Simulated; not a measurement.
**A series of single points on AcP**

System: AcP (2 atoms in the cell).
Method: DFT PBE, scalar-relativistic, plane waves, PAW, no spin polarisation.

The 5 runs differ only in the geometry, by an even scaling of the cell at fixed fractional positions. The structure was built on a prototype by a generator; it need not be a known phase.

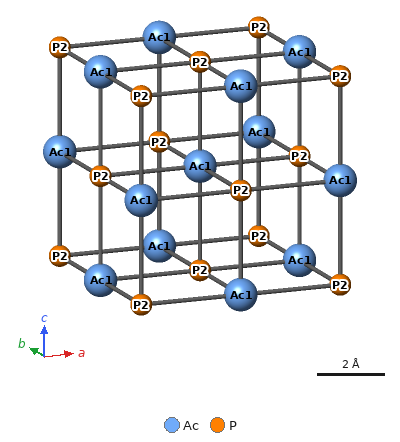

Figure 1. The structure of run 3 (ball-and-stick view of the cell 4 times as large as that of the calculation, set on its symmetry axes, seen slightly off an axis; atoms are numbered from 1 in the order of the input).

### Input of run 3
```yaml
crystal:
  lattice:
    - [0.0, 3.2317397778, 3.2317397778]
    - [3.2317397778, 0.0, 3.2317397778]
    - [3.2317397778, 3.2317397778, 0.0]
  atoms:
    - { symbol: Ac, position: [0.5, 0.5, 0.5] }
    - { symbol: P, position: [0.0, 0.0, 0.0] }
basis:
  ecutwfc: 600
  ecutrho_ratio: 5
kpoints:
  mp_grid: { grid: [6, 6, 6] }
hamiltonian:
  xc: pbe
scf:
  occupations: { method: gaussian, width: 0.05 }
output:
  forces: true
  stress: true
  eigenvalues: true
```

Command:
```bash
dft run input.yaml --threads 4 --pin off --max-ram 6144MiB --backend cpu --events-out ev --progress --plain --runs-dir out
```

Lattice vectors (Å) and fractional positions of run 3:
```
   0.000000    3.231740    3.231740
   3.231740    0.000000    3.231740
   3.231740    3.231740    0.000000
Ac  0.500000  0.500000  0.500000
P   0.000000  0.000000  0.000000
```

Run 4 differs from it as follows:
```diff
-    - [0.0, 3.2317397778, 3.2317397778]
-    - [3.2317397778, 0.0, 3.2317397778]
-    - [3.2317397778, 3.2317397778, 0.0]
+    - [0.0, 3.2874703811, 3.2874703811]
+    - [3.2874703811, 0.0, 3.2874703811]
+    - [3.2874703811, 3.2874703811, 0.0]
```

### Results, with one run withheld

| run | volume per atom (Å³) | free energy per atom, from the lowest run given (meV) | pressure (GPa) | gap on the mesh (eV) |
| --- | --- | --- | --- | --- |
| 1 | 31.237 | 0.00 | −0.02 | 0.08 |
| 2 | 32.065 | 4.44 | −1.67 | 0.12 |
| 3 | 33.753 | 37.12 | −4.41 | 0.21 |
| 4 | 35.529 | ? | ? | ? |
| 5 | 37.399 | 185.68 | −8.24 | 0.36 |

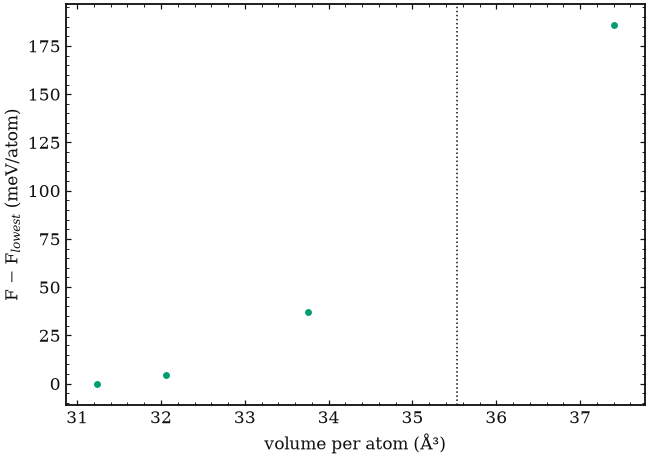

Figure 2. Free energy per atom of the runs given; the dotted line marks run 4.

What should run 4 give?

A quadratic polynomial in V^(−2/3) (the Birch–Murnaghan form), fitted to the 4 runs given, misses them by at most 0.05 meV per atom. With x = V^(−2/3) − 0.09627 Å⁻², it reads F = 29.893 − 13026 x + 1.4175e+06 x² (meV per atom). At run 4 it gives 98.46 meV per atom, and the run itself gives 98.65. The slope of the fit gives a pressure −dF/dV of −6.57 GPa there, and the run prints −6.58 GPa. The fit has no minimum inside this range. The gap on the mesh goes, without turning, from 0.08 eV in run 1 to 0.36 eV in run 5; run 4 has 0.29 eV. These are gaps of this functional on this mesh, which can miss the band edges; they aren't the measured gap.

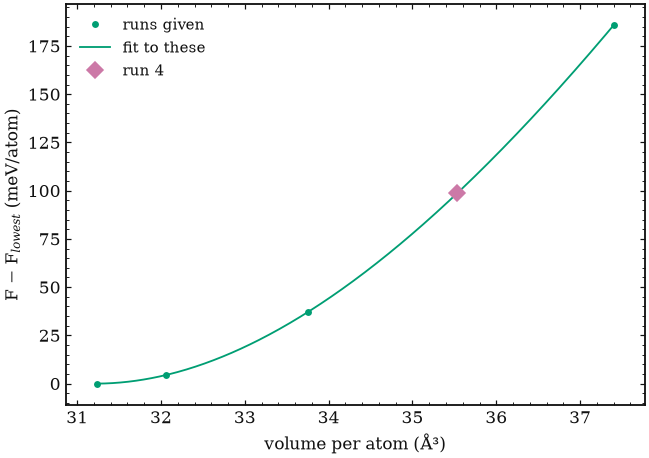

Figure 3. The fit and the withheld run.

### Output, shortened to warnings, some set-up lines, iterations and results (run 4)
```
Basis set: ecut = 600 eV, 2421 PW (Γ), exchange–correlation on 90×90×90 points (8 copies of the dense FFT grid, shifted against one another)
Symmetry: 48 space group operations
k-points: 16 of 216
Initial density: superposition of atomic densities (chi_scale 0.1, normalization cell, long waves kept (reshape's long-wave potential 0.00 eV rms))
[...]
SCF iter   1: F=—  HF=-16793.119759 eV  |F-HF|=—  |Δ(HF+E_count)|=         —  Δρ=2.16e-2  dr2=6.05e-1  ethr=3.10e-3  ⟨swp⟩=9.4  Hψ=1928  notcnv=0
SCF iter   2: F=—  HF=-16793.052339 eV  |F-HF|=—  |Δ(HF+E_count)|=   6.74e-2  Δρ=1.20e-2  dr2=1.16e-1  ethr=2.33e-3  ⟨swp⟩=3.2  Hψ=569  notcnv=0
SCF iter   3: F=—  HF=-16793.042291 eV  |F-HF|=—  |Δ(HF+E_count)|=   1.00e-2  Δρ=5.56e-3  dr2=2.85e-2  ethr=4.45e-4  ⟨swp⟩=3.6  Hψ=467  notcnv=0
SCF iter   4: F=—  HF=-16793.044785 eV  |F-HF|=—  |Δ(HF+E_count)|=   2.49e-3  Δρ=1.61e-3  dr2=2.26e-3  ethr=1.10e-4  ⟨swp⟩=2.2  Hψ=385  notcnv=0
SCF iter   5: F=—  HF=-16793.045321 eV  |F-HF|=—  |Δ(HF+E_count)|=   5.36e-4  Δρ=2.80e-4  dr2=6.64e-5  ethr=8.68e-6  ⟨swp⟩=2.0  Hψ=331  notcnv=0
SCF iter   6: F=—  HF=-16793.045354 eV  |F-HF|=—  |Δ(HF+E_count)|=   3.30e-5  Δρ=2.52e-5  dr2=1.79e-7  ethr=2.55e-7  ⟨swp⟩=2.6  Hψ=414  notcnv=0
SCF iter   7: F=-16793.045355 eV  HF=-16793.045355 eV  |F-HF|=1.97e-9  |Δ(HF+E_count)|=   3.01e-7  Δρ=3.44e-6  dr2=4.21e-9  ethr=3.85e-10  ⟨swp⟩=9.4  Hψ=1653  notcnv=0
SCF 1 converged in 7 iterations: F = -16793.045355 eV  dr2 = 4.21e-9
SCF converged after 7 iterations
Free energy (F): -16793.045355 eV
Harris-Foulkes:  -16793.045355 eV  (|F-HF|=1.97e-9)
Internal energy: -16793.045355 eV  (E = F + TS)
E sigma→0 (E₀):  -16793.045355 eV
Entropy (-TS):   -0.000000 eV (-0.000 meV/atom)
Fermi energy:    8.836592 eV
--- Per-component energies (eV) ---
  E_band       = -696.502471
  E_kinetic    = 461.007802
  E_local      = -3763.458592  (includes V_loc(G=0)·N_el)
  E_nonlocal   = 663.664880
  E_hartree    = 1333.707741
  E_xc         = -677.791703
  E_vxc        = -280.988508  (∫ρ·V_xc dr)
  E_paw        = -12219.980033  (= ΣΔE_a)
  E_vpaw       = -444.144357  (= ΣTr[D̂ρ^β])
  E_aug_tail   = 0.000671  (compensation charges beyond the density's cutoff)
  E_ewald      = -2590.196122
  E_smearing   = -0.000000  (= −TS)
  E_closure    = -0.000000  (closes the sum)
  Σ components = -16793.045355   (vs F -16793.045355, Δ=0.00e0)
--- Forces (eV/Å), atoms counted from 1 ---
  atom   1  Ac     0.00000000    -0.00000000     0.00000000
  atom   2  P     -0.00000000     0.00000000     0.00000000
  max |Σ_I F_I| component: 1.24e-28 eV/Å
--- Stress (GPa, compression-positive) ---
       -6.577991      -0.000000       0.000000
        0.000000      -6.577991       0.000000
        0.000000       0.000000      -6.577991
  P = ⅓ Tr σ = -6.5780 GPa (-65.780 kbar)
```

Notes: Spin–orbit coupling is left out, which matters for Ac.

Time and hardware: 5 timed runs behind this (PBE single point; inputs of 2 atoms) took 1.1 to 1.8 s of wall time each (median 1.1 s), on 4 threads of Arm Neoverse V2. The hosts were shared, and the program was a development build.
